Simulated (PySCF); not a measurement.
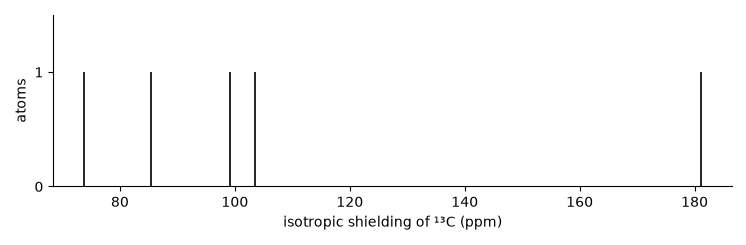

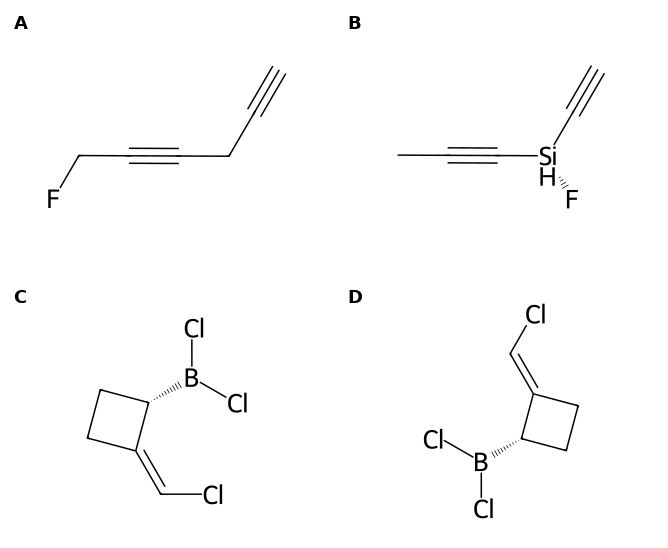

The sticks are computed shieldings of one of the molecules, for one fixed geometry (GFN2-xTB) with near-equal lines merged to their mean. Low shielding means a high chemical shift. Method: GIAO PBE0/pcSseg-1 NMR shielding, non-relativistic, gas phase (PySCF 2.14.0).

Which molecule gives this pattern?

Answer. B, `C#C[Si@H](F)C#CC`. Its 5 C atoms give lines at 73.8, 85.3, 99.1, 103.5, 181.1 ppm.

The geometry is semi-empirical. Around B, Si such bond lengths and angles can be off by a tenth of an ångström or more and by several degrees, and values that hang on the shape move with them.

Run times: 4 timed runs behind this (PBE0/pcSseg-1 NMR shielding; inputs of 12 to 15 atoms) took 34 to 85 s of wall time each, on one thread of Arm Neoverse N1. The hosts were shared with other jobs.
